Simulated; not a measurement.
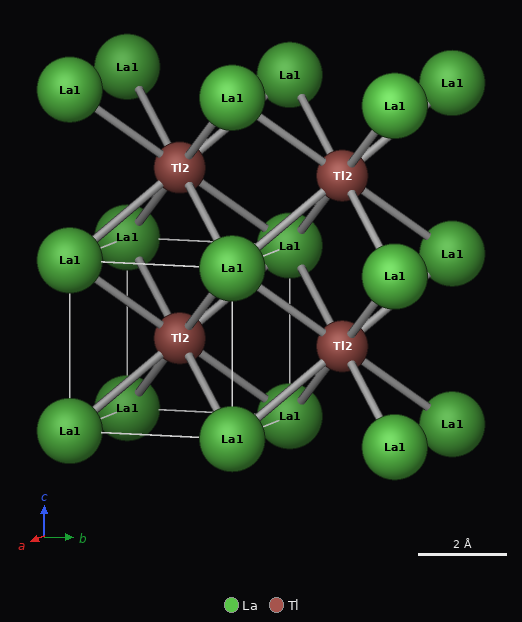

**Figure 1.** The structure (ball-and-stick view of the cell of the calculation, repeated 1 × 2 × 2, seen slightly off an axis; atoms are numbered from 1 in the order of the input).

## Run report: LaTl, single-point calculation

System: LaTl (Pm-3m, 2 atoms in the cell).
Method: DFT r2SCAN, scalar-relativistic, plane waves, PAW, no spin polarisation.

The structure was built on a prototype by a generator; it need not be a known phase. Figures and captions count atoms from 1; the log counts them from 0 in places.

### Input file
```yaml
crystal:
  lattice:
    - [3.9359980666, 0.0, 0.0]
    - [0.0, 3.9359980666, 0.0]
    - [0.0, 0.0, 3.9359980666]
  atoms:
    - { symbol: La, position: [0.0, 0.0, 0.0] }
    - { symbol: Tl, position: [0.5, 0.5, 0.5] }
basis:
  ecutwfc: 500
kpoints:
  mp_grid: { grid: [4, 4, 4] }
hamiltonian:
  xc: r2scan
scf:
  occupations: { method: gaussian, width: 0.1 }
output:
  forces: true
  stress: true
  eigenvalues: true
```

Machine: 4 threads of Intel Xeon (Sapphire Rapids), 16 GiB of memory available, shared host.

Run as:
```bash
dft run input.yaml --threads 4 --pin off --max-ram 10240MiB --backend cpu --events-out ev --progress --plain --runs-dir out
```

### What the program printed
```
Engine: dft, x86_64-unknown-linux-gnu
Pseudopotentials: kind: paw
Pseudopotential: La, paw, valence charge 11, recommended cutoff 500 eV (meta_gga), La.paw
Pseudopotential: Tl, paw, valence charge 13, recommended cutoff 500 eV (meta_gga), Tl.paw
Functional definition: r2SCAN
  parameter k0 = 0.174
  parameter k1 = 0.065
  parameter a1 = 4.9479
  exchange = r2scan_x(k0 = k0, k1 = k1, a1 = a1)
  correlation = r2scan_c
Crystal: 2 atoms, lattice volume = 60.977 Å³
Basis set: ecut = 500 eV, 1551 PW (Γ), exchange–correlation on 120×120×120 points (64 copies of the dense FFT grid, shifted against one another)
Bands: 16, of which v1, the nominal top of the filled ones, is band 12 counted from 1 (11 counted from 0)
Symmetry: 48 space group operations
Space group: Pm-3m (ITA 221), of the structure as read, at distance tolerance 3.9e-5 Å
k-points: 10 of 64
Non-local potential: La, projectors of the file, l = 0: 3, l = 1: 2, l = 2: 2, l = 3: 3
Non-local potential: Tl, projectors of the file, l = 0: 2, l = 1: 2, l = 2: 2, l = 3: 1
PAW form: soft (Blöchl's): semilocal exchange-correlation on the pseudo side does not see the compensation charge
PAW frozen core: La, regenerated for the run's functional (the file was generated under x = pbe(κ = 0.804, μ = 0.2195149727645171), c = pbe(β = 0.06672455060314922))
PAW frozen core: Tl, regenerated for the run's functional (the file was generated under x = pbe(κ = 0.804, μ = 0.2195149727645171), c = pbe(β = 0.06672455060314922))
PAW one-centre angular grid: La, 974 points (default); XC on 160 Gauss nodes
PAW one-centre angular grid: Tl, 590 points (default); XC on 160 Gauss nodes
Initial density: superposition of atomic densities (neutral atoms: chi_scale 0, normalization atom), corrected by the library's trained network
Initial wavefunctions: pseudopotential atomic-orbital guess
Functional: x = r2scan, c = r2scan; τ floored in thin density (d = 2e-4 eV/Å³)
SCF iter   1: F=—  HF=-17724.206766 eV  |F-HF|=—  |Δ(HF+E_count)|=         —  Δρ=9.12e-3  dr2=9.43e-2  dr2_τ=1.74e-2  ethr=1.77e-3  ⟨swp⟩=4.3  Hψ=732  notcnv=0
preconditioner: auto → Resta (q_TF=auto, 2.336 Å⁻¹)  ε∞=4.1  [insulator: Δε(μ)=0.145 eV  Ē_g=12.653 eV  σ=0.100 eV  W_gap=0.65  n_scr=18 (ndim 8)  ℏωp=22.3 eV  f_vac=0.000  D(μ)=3.39/eV (n_scr^D=26)  ε∞_Penn≈4.1]
SCF iter   2: F=—  HF=-17724.265889 eV  |F-HF|=—  |Δ(HF+E_count)|=   5.91e-2  Δρ=3.93e-3  dr2=1.99e-2  dr2_τ=1.07e-3  ethr=3.93e-4  ⟨swp⟩=3.1  Hψ=410  notcnv=0
SCF iter   3: F=—  HF=-17724.266472 eV  |F-HF|=—  |Δ(HF+E_count)|=   5.83e-4  Δρ=1.23e-3  dr2=1.17e-3  dr2_τ=7.43e-5  ethr=8.29e-5  ⟨swp⟩=2.9  Hψ=318  notcnv=0
SCF iter   4: F=—  HF=-17724.267302 eV  |F-HF|=—  |Δ(HF+E_count)|=   8.30e-4  Δρ=5.22e-4  dr2=3.10e-4  dr2_τ=3.72e-6  ethr=4.89e-6  ⟨swp⟩=2.9  Hψ=320  notcnv=0
SCF iter   5: F=—  HF=-17724.267410 eV  |F-HF|=—  |Δ(HF+E_count)|=   1.09e-4  Δρ=1.19e-4  dr2=1.26e-5  dr2_τ=2.86e-7  ethr=1.29e-6  ⟨swp⟩=2.2  Hψ=235  notcnv=0
SCF iter   6: F=—  HF=-17724.267427 eV  |F-HF|=—  |Δ(HF+E_count)|=   1.69e-5  Δρ=2.46e-5  dr2=3.22e-7  dr2_τ=1.05e-8  ethr=5.24e-8  ⟨swp⟩=2.0  Hψ=275  notcnv=0
SCF iter   7: F=-17724.267428 eV  HF=-17724.267428 eV  |F-HF|=4.44e-8  |Δ(HF+E_count)|=   4.12e-7  Δρ=9.10e-6  dr2=5.77e-8  dr2_τ=1.07e-9  ethr=4.17e-10  ⟨swp⟩=6.4  Hψ=813  notcnv=0
SCF 1 converged in 7 iterations: F = -17724.267428 eV  dr2 = 5.77e-8
  greatest PAW one-centre occupation: 0.966 electrons in one spin orbital (limit 2), on the La atom at site 0 (counted from 0), in its partial waves of l = 0
```

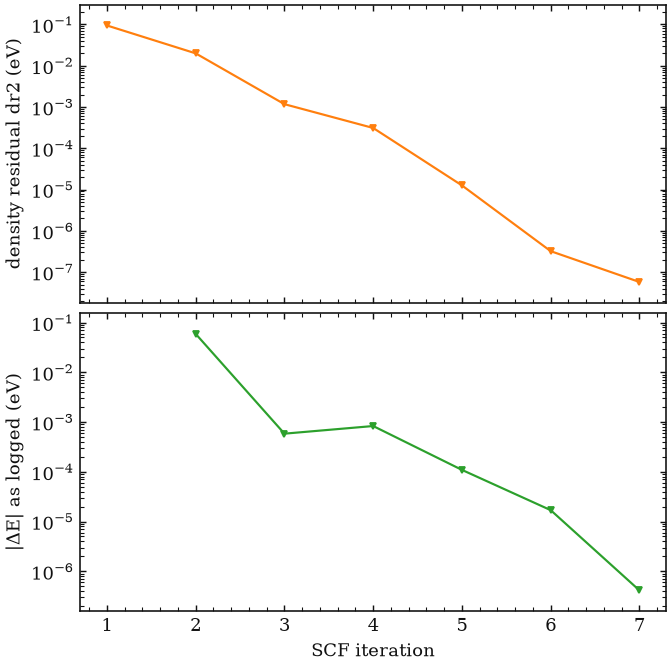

**Figure 2.** Convergence of the self-consistent field: density residual dr2 and size of the energy change against the SCF iteration. The residual falls at every step.

```
SCF converged after 7 iterations
Free energy (F): -17724.267428 eV
Harris-Foulkes:  -17724.267428 eV  (|F-HF|=4.44e-8)
Internal energy: -17724.252559 eV  (E = F + TS)
E sigma→0 (E₀):  -17724.259993 eV
Entropy (-TS):   -0.014869 eV (-7.435 meV/atom)
Fermi energy:    11.813331 eV
--- Per-component energies (eV) ---
  E_band       = -24.537291
  E_kinetic    = 528.374047
  E_local      = -1194.534689  (includes V_loc(G=0)·N_el)
  E_nonlocal   = 410.524107
  E_hartree    = 436.709237
  E_xc         = -350.371079
  E_vxc        = -317.102321  (∫ρ·V_xc dr)
  E_paw        = -15631.407775  (= ΣΔE_a)
  E_vpaw       = -345.587864  (= ΣTr[D̂ρ^β])
  E_aug_tail   = 0.000020  (compensation charges beyond the density's cutoff)
  E_vtau       = 20.373990  (kinetic-family band-sum trace: ∫τ·v_τ [+ j·A + Jᵃ·Aᵃ] dr)
  E_ewald      = -1924.654700
  E_core_change = 1.108273  (= ΣΔE_core)
  E_smearing   = -0.014869  (= −TS)
  E_closure    = 0.000000  (closes the sum)
  Σ components = -17724.267428   (vs F -17724.267428, Δ=0.00e0)
--- Forces (eV/Å), atoms counted from 1 ---
  atom   1  La    -0.00000000     0.00000000    -0.00000000
  atom   2  Tl     0.00000000     0.00000000    -0.00000000
  max |Σ_I F_I| component: 4.91e-29 eV/Å
--- Stress (GPa, compression-positive) ---
        2.039610      -0.000000       0.000000
        0.000000       2.039610       0.000000
        0.000000       0.000000       2.039610
  P = ⅓ Tr σ = 2.0396 GPa (20.396 kbar)
--- Band table (eV; the first three rows and the last of 10) ---
  k-point 0: bands = ["-22.3696", "-5.4443", "-5.4443", "-5.4443", "-0.0523", "-0.0523", "0.1134", "0.1134", "0.1134", "3.4407", "11.6449", "11.6449", "13.4718", "13.4718", "13.4718", "13.8128"]
  k-point 1: bands = ["-22.3487", "-5.7594", "-5.4304", "-5.4304", "-0.0372", "0.0739", "0.1195", "0.1195", "0.1198", "4.2319", "10.6566", "11.7677", "13.0480", "13.0480", "13.3657", "13.7267"]
  k-point 2: bands = ["-22.3276", "-6.0483", "-5.4165", "-5.4165", "-0.0220", "0.1263", "0.1267", "0.1267", "0.1992", "5.4516", "8.6221", "11.9141", "12.4545", "12.4545", "13.6150", "13.7587"]
  k-point 9: bands = ["-22.2510", "-5.8662", "-5.8662", "-5.8662", "0.1271", "0.1271", "0.1271", "0.3144", "0.3144", "6.9751", "9.2192", "9.2192", "9.2192", "13.8479", "13.8479", "13.8479"]
```

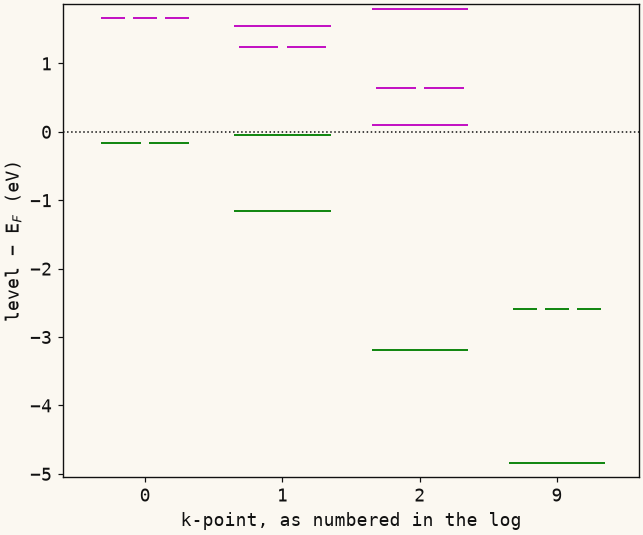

**Figure 3.** Kohn–Sham levels near the Fermi level (dotted) at the few k-points that the log prints; levels within 0.02 eV of each other stand side by side. The system is metallic on the full mesh.

### Summary

```json
{"quantity": "outcome", "value": "converged"}
{"quantity": "space group (tolerance 0.01 Å)", "value": "Pm-3m (221)"}
{"quantity": "electrons treated", "value": "24"}
{"quantity": "free energy", "value": "−17724.2674 eV"}
{"quantity": "Fermi energy", "value": "11.813 eV"}
{"quantity": "gap on the k-point mesh", "value": "none (metallic)"}
{"quantity": "pressure", "value": "2.04 GPa"}
{"quantity": "largest force (length of the vector)", "value": "under 0.001 eV/Å"}
{"quantity": "wall time", "value": "0.93 s (CPU time 2.6 s)"}
{"quantity": "peak memory", "value": "0.5 GiB"}
```

### Remarks

Spin–orbit coupling is left out, which matters for Tl.
